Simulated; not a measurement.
# As3O: a trial structure relaxed

Aim: relax As3O from this start, Li3N type (P6/mmm, No. 191), and see where it ends.

Program: an electronic-structure code. Level of theory: DFT PBE, scalar-relativistic, plane waves, PAW. These are calculated values, not measurements.

1 further run of the same task is left out (it didn't finish).

## Step 1: The starting structure

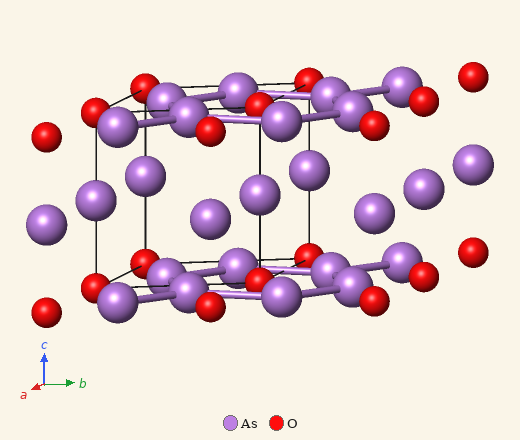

Start, viewed slightly off an axis; arsenic purple, oxygen red. 2×2×1 cells are drawn. Atoms on the faces are drawn again on the opposite ones.

As a file:

```xyz
4
Lattice="4.3106 0.0000 0.0000 -2.1553 3.7331 0.0000 0.0000 0.0000 4.5494" Properties=species:S:1:pos:R:3 pbc="T T T"
As    0.0000    0.0000    2.2747
As    0.0000    2.4887    0.0000
As    2.1553    1.2444    0.0000
O     0.0000    0.0000    0.0000
```

## Step 2: Probe: one point at the start

Contents of input.yaml:

```yaml
crystal:
  lattice:
    - [4.3106165434, 0.0, 0.0]
    - [-2.1553082717, 3.7331034326, 0.0]
    - [0.0, 0.0, 4.5494084442]
  atoms:
    - { symbol: As, position: [0.0, 0.0, 0.5] }
    - { symbol: As, position: [0.3333333333, 0.6666666667, 0.0] }
    - { symbol: As, position: [0.6666666667, 0.3333333333, 0.0] }
    - { symbol: O, position: [0.0, 0.0, 0.0] }
basis:
  ecutwfc: 420
kpoints:
  mp_grid: { grid: [6, 6, 4] }
hamiltonian:
  xc: pbe
scf:
  occupations: { method: gaussian, width: 0.1 }
  lower_state_search: "off"
output:
  forces: true
  stress: true
  eigenvalues: true
```

Launch:

```bash
dft run input.yaml --threads 1 --pin off --max-ram 2560MiB --backend cpu --events-out ev --progress --plain --runs-dir out
```

What it wrote (excerpt; [...] marks lines left out):

```text
[...]
SCF converged after 8 iterations
Free energy (F): -15131.229935 eV
[...]
E sigma→0 (E₀):  -15131.222960 eV
Entropy (-TS):   -0.013950 eV (-3.488 meV/atom)
Fermi energy:    9.754092 eV
[...]
--- Forces (eV/Å), atoms counted from 1 ---
  atom   1  As     0.00000000     0.00000000     0.00000000
  atom   2  As    -0.00000000     0.00000000     0.00000000
  atom   3  As     0.00000000    -0.00000000    -0.00000000
  atom   4  O     -0.00000000     0.00000000     0.00000000
[...]
--- Stress (GPa, compression-positive) ---
        6.342380      -0.000000      -0.000000
        0.000000       6.342380      -0.000000
       -0.000000      -0.000000     -10.928927
  P = ⅓ Tr σ = 0.5853 GPa (5.853 kbar)
--- Band table (eV; the first three rows and the last of 21) ---
[...]
```

Wall time 1.4 s (1 thread of Intel Xeon 6975P-C (Granite Rapids), shared host); peak memory 0.39 GiB.

From the probe: pressure 0.6 GPa, largest force 0.00 eV/Å, gap on this mesh none (metal). By this gap the next run takes a mesh of 12×12×10.

## Step 3: Relaxing cell and atoms

Edit input.yaml of step 2 so:

```diff
@@ -13,3 +13,3 @@
 kpoints:
-  mp_grid: { grid: [6, 6, 4] }
+  mp_grid: { grid: [12, 12, 10] }
 hamiltonian:
@@ -18,3 +18,2 @@
   occupations: { method: gaussian, width: 0.1 }
-  lower_state_search: "off"
 output:
@@ -23 +22,6 @@
   eigenvalues: true
+relax:
+  adjacent_minimum: "off"
+  f_tol: 0.01
+  max_steps: 80
+  cell: { stress_tol: 0.05 }
```

Launch:

```bash
dft run input.yaml --threads 1 --pin off --max-ram 2560MiB --backend cpu --events-out ev --progress --plain --runs-dir out
```

What it wrote:

```text
Warning: RAYON_NUM_THREADS=1 ignored (pool sized by the plan → 1); use --threads N
Engine: dft, x86_64-unknown-linux-gnu
Pseudopotentials: kind: paw
Pseudopotential: As, paw, valence charge 15, recommended cutoff 420 eV (normal), As.paw
Pseudopotential: O, paw, valence charge 6, recommended cutoff 420 eV (normal), O.paw
Functional definition: PBE
  parameter kappa = 0.804
  parameter beta = 0.06672455060314922
  exchange = pbe_x(kappa = kappa, mu = beta*pi^2/3)
  correlation = pbe_c(beta = beta)
Crystal: 4 atoms, lattice volume = 73.209 Å³
Basis set: ecut = 420 eV, 1449 PW (Γ), exchange–correlation on 60×60×64 points (8 copies of the dense FFT grid, shifted against one another)
Bands: 31, of which v1, the nominal top of the filled ones, is band 26 counted from 1 (25 counted from 0)
Symmetry: 24 space group operations
Space group: P6/mmm (ITA 191), of the structure as read, at distance tolerance 4.2e-5 Å
k-points: 114 of 1440
Non-local potential: As, projectors of the file, l = 0: 2, l = 1: 2, l = 2: 3, l = 3: 1
Non-local potential: O, projectors of the file, l = 0: 2, l = 1: 2, l = 2: 1
PAW form: soft (Blöchl's): semilocal exchange-correlation on the pseudo side does not see the compensation charge
PAW one-centre angular grid: As, 590 points (default); XC on 64 Gauss nodes
PAW one-centre angular grid: O, 110 points (default); XC on 64 Gauss nodes
Initial density: superposition of atomic densities (neutral atoms: chi_scale 0, normalization atom), corrected by the library's trained network
Initial wavefunctions: pseudopotential atomic-orbital guess
Functional: x = pbe(κ = 0.804, μ = 0.2195149727645171), c = pbe(β = 0.06672455060314922)
SCF iter   1: F=—  HF=-15131.214303 eV  |F-HF|=—  |Δ(HF+E_count)|=         —  Δρ=3.11e-3  dr2=1.21e-2  ethr=1.77e-3  ⟨swp⟩=5.4  Hψ=13824  notcnv=0
preconditioner: auto → Kerker (q_TF=auto, 2.569 Å⁻¹)  [metal: Δε(μ)=0.011 eV  Ē_g=9.677 eV  σ=0.100 eV  W_gap=0.06  n_scr=20 (ndim 8)  ℏωp=19.9 eV  f_vac=0.000  D(μ)=1.91/eV (n_scr^D=8)]
SCF iter   2: F=—  HF=-15131.213007 eV  |F-HF|=—  |Δ(HF+E_count)|=   1.30e-3  Δρ=1.79e-3  dr2=5.38e-3  ethr=2.38e-5  ⟨swp⟩=1.0  Hψ=4447  notcnv=0
SCF iter   3: F=—  HF=-15131.212336 eV  |F-HF|=—  |Δ(HF+E_count)|=   6.72e-4  Δρ=4.35e-4  dr2=4.68e-4  ethr=1.05e-5  ⟨swp⟩=2.3  Hψ=4846  notcnv=0
SCF iter   4: F=—  HF=-15131.212136 eV  |F-HF|=—  |Δ(HF+E_count)|=   2.00e-4  Δρ=2.76e-4  dr2=1.25e-4  ethr=9.18e-7  ⟨swp⟩=2.1  Hψ=5968  notcnv=0
SCF iter   5: F=—  HF=-15131.212113 eV  |F-HF|=—  |Δ(HF+E_count)|=   2.35e-5  Δρ=1.22e-4  dr2=1.52e-5  ethr=2.46e-7  ⟨swp⟩=2.0  Hψ=4573  notcnv=0
SCF iter   6: F=—  HF=-15131.212098 eV  |F-HF|=—  |Δ(HF+E_count)|=   1.45e-5  Δρ=2.99e-5  dr2=9.33e-7  ethr=2.98e-8  ⟨swp⟩=2.0  Hψ=6379  notcnv=0
SCF iter   7: F=—  HF=-15131.212098 eV  |F-HF|=—  |Δ(HF+E_count)|=   3.01e-7  Δρ=1.06e-5  dr2=1.38e-7  ethr=1.83e-9  ⟨swp⟩=2.0  Hψ=6374  notcnv=0
SCF iter   8: F=-15131.212098 eV  HF=-15131.212098 eV  |F-HF|=1.77e-8  |Δ(HF+E_count)|=   2.14e-8  Δρ=4.11e-6  dr2=9.67e-9  ethr=1.96e-10  ⟨swp⟩=5.5  Hψ=13793  notcnv=0
SCF 1 converged in 8 iterations: F = -15131.212098 eV  dr2 = 9.67e-9
relax step   1: F+E_penalty+E_count = -15131.21209822 eV  Δ(F+E_penalty+E_count) = +0.000e0 eV  max|allowed force component| = 5.782e-17 eV/Å  Δτ_max = 0.0000 Å  P = +1.304 GPa  Ω = 73.209 Å³  (8 SCF iters, dr2 threshold 1.00e-7 eV, accepted)
Crystal: 4 atoms, lattice volume = 73.136 Å³
Basis set: ecut = 420 eV, 1461 PW (Γ), exchange–correlation on 60×60×64 points (8 copies of the dense FFT grid, shifted against one another)
Initial density: handed on by an earlier stage of this run
Initial wavefunctions: those handed on with the density
iter 1 solved again at ethr=1.13e-5 eV; its pass at ethr=3.10e-3 eV (dr2=5.76e-3 eV) is discarded
SCF iter   1: F=—  HF=-15131.517632 eV  |F-HF|=—  |Δ(HF+E_count)|=         —  Δρ=3.78e-3  dr2=6.92e-3  ethr=1.13e-5  ⟨swp⟩=2.0  Hψ=20345  notcnv=0
preconditioner: auto → Kerker (q_TF=auto, 2.569 Å⁻¹)  [metal: Δε(μ)=0.004 eV  Ē_g=9.654 eV  σ=0.100 eV  W_gap=0.02  n_scr=20 (ndim 8)  ℏωp=19.9 eV  f_vac=0.000  D(μ)=3.34/eV (n_scr^D=26)]
SCF iter   2: F=—  HF=-15131.516804 eV  |F-HF|=—  |Δ(HF+E_count)|=   8.29e-4  Δρ=2.18e-3  dr2=2.53e-3  ethr=1.13e-5  ⟨swp⟩=1.0  Hψ=3534  notcnv=0
SCF iter   3: F=—  HF=-15131.516367 eV  |F-HF|=—  |Δ(HF+E_count)|=   4.37e-4  Δρ=3.13e-4  dr2=7.10e-5  ethr=4.97e-6  ⟨swp⟩=2.0  Hψ=4712  notcnv=0
SCF iter   4: F=—  HF=-15131.516316 eV  |F-HF|=—  |Δ(HF+E_count)|=   5.10e-5  Δρ=1.41e-4  dr2=2.12e-5  ethr=1.39e-7  ⟨swp⟩=2.0  Hψ=6345  notcnv=0
SCF iter   5: F=—  HF=-15131.516313 eV  |F-HF|=—  |Δ(HF+E_count)|=   2.42e-6  Δρ=6.89e-5  dr2=6.61e-6  ethr=4.17e-8  ⟨swp⟩=2.0  Hψ=6481  notcnv=0
SCF iter   6: F=—  HF=-15131.516312 eV  |F-HF|=—  |Δ(HF+E_count)|=   1.06e-6  Δρ=2.00e-5  dr2=5.07e-7  ethr=1.30e-8  ⟨swp⟩=2.0  Hψ=4427  notcnv=0
SCF iter   7: F=-15131.516312 eV  HF=-15131.516312 eV  |F-HF|=1.20e-8  |Δ(HF+E_count)|=   6.04e-8  Δρ=4.59e-6  dr2=3.08e-8  ethr=7.84e-10  ⟨swp⟩=5.0  Hψ=15227  notcnv=0
SCF 2 converged in 7 iterations: F = -15131.516312 eV  dr2 = 3.08e-8
relax step   2: F+E_penalty+E_count = -15131.51631224 eV  Δ(F+E_penalty+E_count) = -3.042e-1 eV  max|allowed force component| = 2.313e-17 eV/Å  Δτ_max = 0.0000 Å  P = -0.017 GPa  Ω = 73.136 Å³  energy of the carried Pulay correction = -1.613e-4 eV  (7 SCF iters, dr2 threshold 4.00e-7 eV, accepted)
Crystal: 4 atoms, lattice volume = 71.305 Å³
Basis set: ecut = 420 eV, 1387 PW (Γ), exchange–correlation on 60×60×64 points (8 copies of the dense FFT grid, shifted against one another)
iter 1 solved again at ethr=1.18e-4 eV; its pass at ethr=3.10e-3 eV (dr2=6.02e-2 eV) is discarded
SCF iter   1: F=—  HF=-15131.697432 eV  |F-HF|=—  |Δ(HF+E_count)|=         —  Δρ=7.38e-3  dr2=6.05e-2  ethr=1.18e-4  ⟨swp⟩=1.1  Hψ=20263  notcnv=0
preconditioner: auto → Kerker (q_TF=auto, 2.580 Å⁻¹)  [metal: Δε(μ)=0.001 eV  Ē_g=9.830 eV  σ=0.100 eV  W_gap=0.00  n_scr=20 (ndim 8)  ℏωp=20.2 eV  f_vac=0.000  D(μ)=2.52/eV (n_scr^D=20)]
SCF iter   2: F=—  HF=-15131.690104 eV  |F-HF|=—  |Δ(HF+E_count)|=   7.33e-3  Δρ=3.94e-3  dr2=2.03e-2  ethr=1.18e-4  ⟨swp⟩=1.0  Hψ=3534  notcnv=0
SCF iter   3: F=—  HF=-15131.686935 eV  |F-HF|=—  |Δ(HF+E_count)|=   3.17e-3  Δρ=6.71e-4  dr2=3.49e-4  ethr=3.98e-5  ⟨swp⟩=2.0  Hψ=4025  notcnv=0
SCF iter   4: F=—  HF=-15131.686926 eV  |F-HF|=—  |Δ(HF+E_count)|=   8.48e-6  Δρ=2.59e-4  dr2=4.45e-5  ethr=6.83e-7  ⟨swp⟩=2.0  Hψ=5883  notcnv=0
SCF iter   5: F=—  HF=-15131.686908 eV  |F-HF|=—  |Δ(HF+E_count)|=   1.85e-5  Δρ=1.35e-4  dr2=1.75e-5  ethr=8.73e-8  ⟨swp⟩=2.0  Hψ=5868  notcnv=0
SCF iter   6: F=—  HF=-15131.686908 eV  |F-HF|=—  |Δ(HF+E_count)|=   2.22e-7  Δρ=9.54e-5  dr2=5.74e-6  ethr=3.43e-8  ⟨swp⟩=2.0  Hψ=5228  notcnv=0
SCF iter   7: F=—  HF=-15131.686907 eV  |F-HF|=—  |Δ(HF+E_count)|=   8.27e-7  Δρ=2.72e-5  dr2=4.92e-7  ethr=1.12e-8  ⟨swp⟩=2.0  Hψ=6181  notcnv=0
SCF iter   8: F=-15131.686907 eV  HF=-15131.686907 eV  |F-HF|=2.98e-8  |Δ(HF+E_count)|=   5.89e-8  Δρ=7.30e-6  dr2=7.94e-8  ethr=7.84e-10  ⟨swp⟩=5.2  Hψ=14968  notcnv=0
SCF 3 converged in 8 iterations: F = -15131.686907 eV  dr2 = 7.94e-8
relax step   3: F+E_penalty+E_count = -15131.68690668 eV  Δ(F+E_penalty+E_count) = -1.706e-1 eV  max|allowed force component| = 1.966e-17 eV/Å  Δτ_max = 0.0000 Å  P = +2.291 GPa  Ω = 71.305 Å³  energy of the carried Pulay correction = +1.730e-3 eV  (8 SCF iters, dr2 threshold 4.00e-7 eV, accepted)
[... from here on, the SCF cycles and remarks between the steps are left out ...]
relax step   4: F+E_penalty+E_count = -15131.73770562 eV  Δ(F+E_penalty+E_count) = -5.080e-2 eV  max|allowed force component| = 5.667e-17 eV/Å  Δτ_max = 0.0000 Å  P = +0.743 GPa  Ω = 73.619 Å³  energy of the carried Pulay correction = -1.210e-3 eV  (8 SCF iters, dr2 threshold 4.00e-7 eV, accepted)
relax step   5: F+E_penalty+E_count = -15131.75606168 eV  Δ(F+E_penalty+E_count) = -1.836e-2 eV  max|allowed force component| = 4.048e-17 eV/Å  Δτ_max = 0.0000 Å  P = -0.857 GPa  Ω = 74.457 Å³  energy of the carried Pulay correction = -2.024e-3 eV  (8 SCF iters, dr2 threshold 4.00e-7 eV, accepted)
relax step   6: F+E_penalty+E_count = -15131.75972731 eV  Δ(F+E_penalty+E_count) = -3.666e-3 eV  max|allowed force component| = 7.864e-17 eV/Å  Δτ_max = 0.0000 Å  P = +0.103 GPa  Ω = 73.668 Å³  energy of the carried Pulay correction = -1.156e-3 eV  (6 SCF iters, dr2 threshold 4.00e-7 eV, accepted)
relax step   7: F+E_penalty+E_count = -15131.75976886 eV  Δ(F+E_penalty+E_count) = -4.155e-5 eV  max|allowed force component| = 5.551e-17 eV/Å  Δτ_max = 0.0000 Å  P = -0.004 GPa  Ω = 73.799 Å³  energy of the carried Pulay correction = -1.312e-3 eV  (6 SCF iters, dr2 threshold 1.00e-7 eV, accepted)
relax step   8: F+E_penalty+E_count = -15131.77767731 eV  Δ(F+E_penalty+E_count) = -1.791e-2 eV  max|allowed force component| = 5.898e-17 eV/Å  Δτ_max = 0.0000 Å  P = +0.337 GPa  Ω = 73.799 Å³  stress off target by 5.55e-1 GPa  SCF on the basis re-selected at this cell (its energy is not comparable with the rows above)  (8 SCF iters)
relax step   9: F+E_penalty+E_count = -15131.77846221 eV  Δ(F+E_penalty+E_count) = -7.849e-4 eV  max|allowed force component| = 3.469e-17 eV/Å  Δτ_max = 0.0000 Å  P = +0.055 GPa  Ω = 74.198 Å³  energy of the carried Pulay correction = -5.161e-4 eV  (6 SCF iters, dr2 threshold 4.00e-7 eV, accepted)
relax step  10: F+E_penalty+E_count = -15131.77840877 eV  Δ(F+E_penalty+E_count) = +5.344e-5 eV  max|allowed force component| = 6.939e-18 eV/Å  Δτ_max = 0.0000 Å  P = -0.002 GPa  Ω = 74.251 Å³  energy of the carried Pulay correction = -5.783e-4 eV  (6 SCF iters, dr2 threshold 1.19e-8 eV, accepted)
iter 1 solved again at ethr=2.66e-8 eV; its pass at ethr=3.10e-3 eV (dr2=1.35e-5 eV) is discarded
SCF iter   1: F=—  HF=-15131.779029 eV  |F-HF|=—  |Δ(HF+E_count)|=         —  Δρ=4.72e-5  dr2=2.08e-7  ethr=2.66e-8  ⟨swp⟩=2.8  Hψ=21279  notcnv=0
preconditioner: auto → Kerker (q_TF=auto, 2.563 Å⁻¹)  [metal: Δε(μ)=0.015 eV  Ē_g=9.603 eV  σ=0.100 eV  W_gap=0.08  n_scr=20 (ndim 8)  ℏωp=19.7 eV  f_vac=0.000  D(μ)=2.23/eV (n_scr^D=20)]
SCF iter   2: F=—  HF=-15131.779035 eV  |F-HF|=—  |Δ(HF+E_count)|=   5.82e-6  Δρ=2.37e-5  dr2=4.15e-8  ethr=4.08e-10  ⟨swp⟩=2.0  Hψ=6417  notcnv=0
SCF iter   3: F=—  HF=-15131.779036 eV  |F-HF|=—  |Δ(HF+E_count)|=   1.13e-6  Δρ=3.30e-6  dr2=1.26e-9  ethr=8.14e-11  ⟨swp⟩=2.0  Hψ=4709  notcnv=0
SCF iter   4: F=—  HF=-15131.779036 eV  |F-HF|=—  |Δ(HF+E_count)|=   1.55e-8  Δρ=4.86e-7  dr2=1.39e-10  ethr=2.47e-12  ⟨swp⟩=2.0  Hψ=6419  notcnv=0
SCF iter   5: F=—  HF=-15131.779036 eV  |F-HF|=—  |Δ(HF+E_count)|=  6.37e-11  Δρ=2.15e-7  dr2=5.33e-11  ethr=1.00e-12  ⟨swp⟩=2.0  Hψ=4674  notcnv=0
SCF iter   6: F=-15131.779036 eV  HF=-15131.779036 eV  |F-HF|=1.82e-12  |Δ(HF+E_count)|=  1.82e-11  Δρ=6.10e-8  dr2=3.89e-12  ethr=1.00e-12  ⟨swp⟩=4.0  Hψ=10630  notcnv=0
SCF 11 converged in 6 iterations: F = -15131.779036 eV  dr2 = 3.89e-12
relax step  11: F+E_penalty+E_count = -15131.77903590 eV  Δ(F+E_penalty+E_count) = -6.271e-4 eV  max|allowed force component| = 1.041e-17 eV/Å  Δτ_max = 0.0000 Å  P = +0.001 GPa  Ω = 74.251 Å³  stress off target by 1.57e-2 GPa  SCF on the basis re-selected at this cell (its energy is not comparable with the rows above)  (6 SCF iters)
basis re-selected at this cell: Δ(F+E_penalty+E_count) = -6.271e-4 eV, ΔP = +0.004 GPa vs the last step (what re-selecting the basis moved, of the pressure what is left beyond the Pulay correction that the steps carried, after the strain that the cell walked since its last selection, with what the two solves' SCF thresholds leave and, on support functions, any second-order correction that the steps lacked; it is no measure of the basis error at this ecutwfc). This SCF's stress stands 1.57e-2 GPa from its target on what of the cell is left free (relax.cell.stress_tol is 5.00e-2 GPa) and its largest allowed force component is 1.04e-17 eV/Å (relax.f_tol is 1.00e-2 eV/Å): within both
SCF converged after 6 iterations
Free energy (F): -15131.779036 eV
Harris-Foulkes:  -15131.779036 eV  (|F-HF|=1.82e-12)
Internal energy: -15131.767876 eV  (E = F + TS)
E sigma→0 (E₀):  -15131.773456 eV
Entropy (-TS):   -0.011160 eV (-2.790 meV/atom)
Fermi energy:    9.602404 eV
--- Per-component energies (eV) ---
  E_band       = -738.950220
  E_kinetic    = 477.151203
  E_local      = -5415.597669  (includes V_loc(G=0)·N_el)
  E_nonlocal   = -1964.089792
  E_hartree    = 2913.064448
  E_xc         = -308.872171
  E_vxc        = -328.255734  (∫ρ·V_xc dr)
  E_paw        = -5660.060978  (= ΣΔE_a)
  E_vpaw       = 665.710552  (= ΣTr[D̂ρ^β])
  E_aug_tail   = 0.002383  (compensation charges beyond the density's cutoff)
  E_ewald      = -5173.365300
  E_smearing   = -0.011160  (= −TS)
  E_closure    = 0.000000  (closes the sum)
  Σ components = -15131.779036   (vs F -15131.779036, Δ=0.00e0)
--- Forces (eV/Å), atoms counted from 1 ---
  atom   1  As     0.00000000     0.00000000     0.00000000
  atom   2  As    -0.00000000    -0.00000000     0.00000000
  atom   3  As    -0.00000000     0.00000000    -0.00000000
  atom   4  O      0.00000000     0.00000000     0.00000000
  max |Σ_I F_I| component: 1.85e-17 eV/Å
--- Stress (GPa, compression-positive) ---
        0.009884       0.000000      -0.000000
        0.000000       0.009884       0.000000
       -0.000000       0.000000      -0.015737
  P = ⅓ Tr σ = 0.0013 GPa (0.013 kbar)
--- Band table (eV; the first three rows and the last of 114) ---
  k-point 0: bands = ["-26.9453", "-26.9062", "-26.9062", "-26.8504", "-26.8504", "-26.4962", "-26.4962", "-26.4717", "-26.4664", "-26.4664", "-26.4631", "-26.4631", "-26.4454", "-26.4454", "-26.4303", "-9.8070", "-2.7195", "1.1787", "2.1275", "2.1311", "4.1734", "4.1734", "6.1784", "6.1784", "8.5245", "10.5717", "10.5717", "12.1896", "14.3930", "14.3930", "14.7406"]
  k-point 1: bands = ["-26.9447", "-26.9063", "-26.9063", "-26.8504", "-26.8504", "-26.4962", "-26.4962", "-26.4716", "-26.4664", "-26.4664", "-26.4631", "-26.4631", "-26.4454", "-26.4454", "-26.4302", "-9.7812", "-2.6992", "0.2442", "2.1585", "3.2358", "4.2315", "4.2315", "6.2112", "6.2112", "8.2569", "10.4066", "10.4066", "11.9569", "14.2415", "14.2415", "15.2399"]
  k-point 2: bands = ["-26.9430", "-26.9065", "-26.9065", "-26.8505", "-26.8505", "-26.4962", "-26.4962", "-26.4713", "-26.4665", "-26.4665", "-26.4631", "-26.4631", "-26.4455", "-26.4455", "-26.4299", "-9.7115", "-2.6456", "-0.8311", "2.2324", "4.3949", "4.3949", "4.8103", "6.2999", "6.2999", "7.6920", "9.9633", "9.9633", "11.4156", "13.9778", "13.9778", "16.4376"]
  k-point 113: bands = ["-26.9384", "-26.9070", "-26.9070", "-26.8503", "-26.8503", "-26.5197", "-26.4915", "-26.4915", "-26.4692", "-26.4563", "-26.4563", "-26.4434", "-26.4392", "-26.4377", "-26.4377", "-9.3776", "-2.2775", "-1.3018", "-1.3018", "5.6805", "5.6805", "5.9441", "6.0666", "6.0666", "8.5327", "11.3143", "11.3143", "11.5785", "11.5785", "13.2821", "15.4566"]
--- Relaxed structure (9 steps of the walk, 9 accepted, 2 SCFs on fresh bases) ---
  F+E_penalty+E_count = -15131.77903590 eV   max|allowed force component| = 1.041e-17 eV/Å   (the final SCF, on the basis selected at the relaxed cell)
  cell:  # Å, volume = 74.2509 Å³
    - [4.6508102885857205, 1.0584178535630518e-33, -6.615111584769073e-34]
    - [-2.3254051442928603, 4.02771985809727, -3.439874059932465e-18]
    - [-4.188938292223948e-34, -4.192059603457127e-18, 3.963816951641921]
  atoms:
    - { symbol: As, position: [3.3703774026776627e-34, 2.8888949165808538e-34, 0.5] }
    - { symbol: As, position: [0.33333333333333337, 0.6666666666666669, 1.925929944387236e-34] }
    - { symbol: As, position: [0.6666666666666667, 0.33333333333333337, -1.925929944387236e-34] }
    - { symbol: O, position: [6.433389785902987e-35, 9.88819568867961e-35, -1.8546030753437107e-68] }
```

Run time: 80 s. Hardware: 1 thread of Intel Xeon 6975P-C (Granite Rapids), shared host; peak memory 0.51 GiB.

The steps of the relaxation:

```
step  energy from step 1 (eV/cell)  largest force component (eV/Å)  pressure (GPa)  volume (Å³)
   1                        0.0000                          0.0000            1.30        73.21
   2                       -0.3042                          0.0000           -0.02        73.14
   3                       -0.4748                          0.0000            2.29        71.30
   4                       -0.5256                          0.0000            0.74        73.62
   5                       -0.5440                          0.0000           -0.86        74.46
   6                       -0.5476                          0.0000            0.10        73.67
   7                       -0.5477                          0.0000            0.00        73.80
   8                       -0.5656                          0.0000            0.34        73.80
   9                       -0.5664                          0.0000            0.06        74.20
  10                       -0.5663                          0.0000            0.00        74.25
  11                       -0.5669                          0.0000            0.00        74.25
```

Step 1 is the start. Steps 8, 11 each repeat the geometry before them on a plane-wave basis chosen anew, so the energy can jump there without any move.

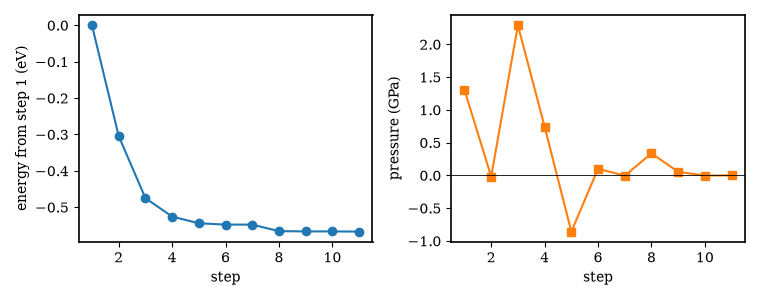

Energy and pressure along the relaxation.

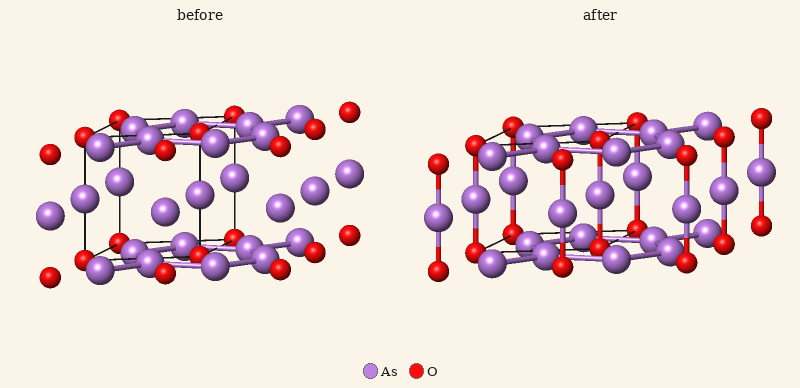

Before and after, at one scale.

|  | before | after | change |
| --- | --- | --- | --- |
| a (Å) | 4.311 | 4.651 | +7.9 % |
| b (Å) | 4.311 | 4.651 | +7.9 % |
| c (Å) | 4.549 | 3.964 | -12.9 % |
| volume (Å³/atom) | 18.30 | 18.56 | +1.4 % |
| shortest distance (Å) | 2.275 | 1.982 | -12.9 % |
| space group (0.01 Å) | P6/mmm | P6/mmm | same |

The run keeps the 24 symmetry operations of the start, so it could not have lowered the symmetry.

(Continued in part 2 of 2.)
